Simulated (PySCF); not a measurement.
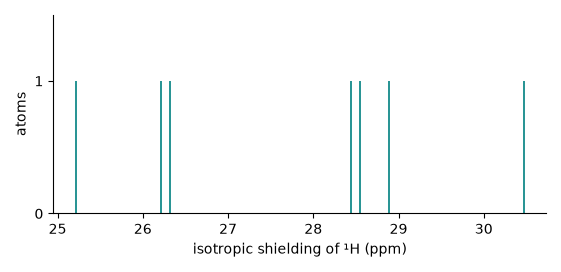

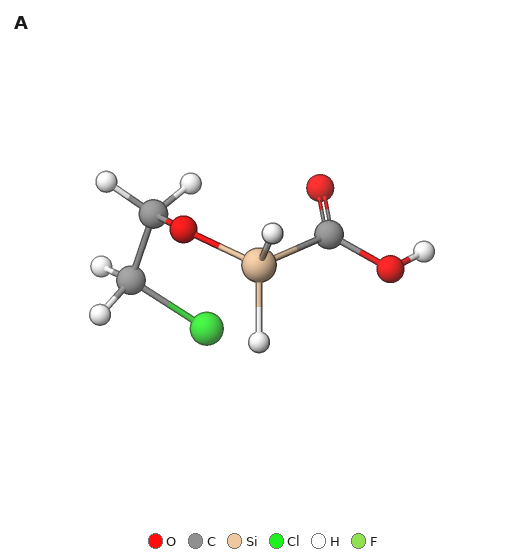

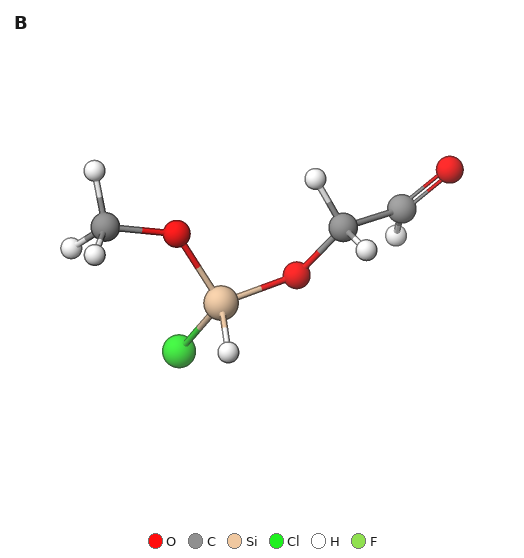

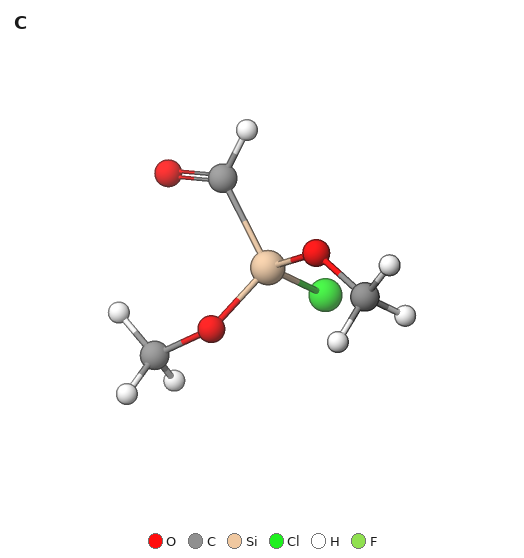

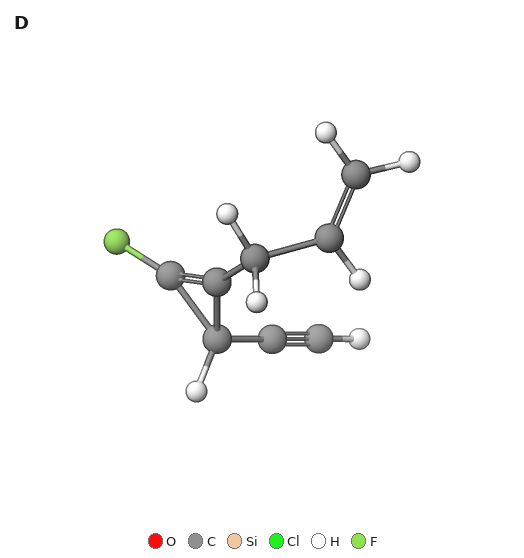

The sticks are computed shieldings of one of the molecules, for one fixed geometry (GFN2-xTB) with near-equal lines merged to their mean. Low shielding means a high chemical shift. Method: GIAO PBE0/pcSseg-1 NMR shielding, non-relativistic, gas phase (PySCF 2.14.0).

Question: Which molecule gives this pattern?

Answer: D, `C#C[C@@H]1C(F)=C1CC=C`. Its 7 H atoms give lines at 25.21, 26.21, 26.32, 28.45, 28.55, 28.89, 30.47 ppm.

The geometry is semi-empirical. Around Si such bond lengths and angles can be off by a tenth of an ångström or more and by several degrees, and values that hang on the shape move with them.

Run times: 4 timed runs behind this (PBE0/pcSseg-1 NMR shielding; inputs of 15 to 16 atoms) needed 52 to 67 s of wall time each, on one thread of Arm Neoverse N1. The hosts were shared with other jobs.
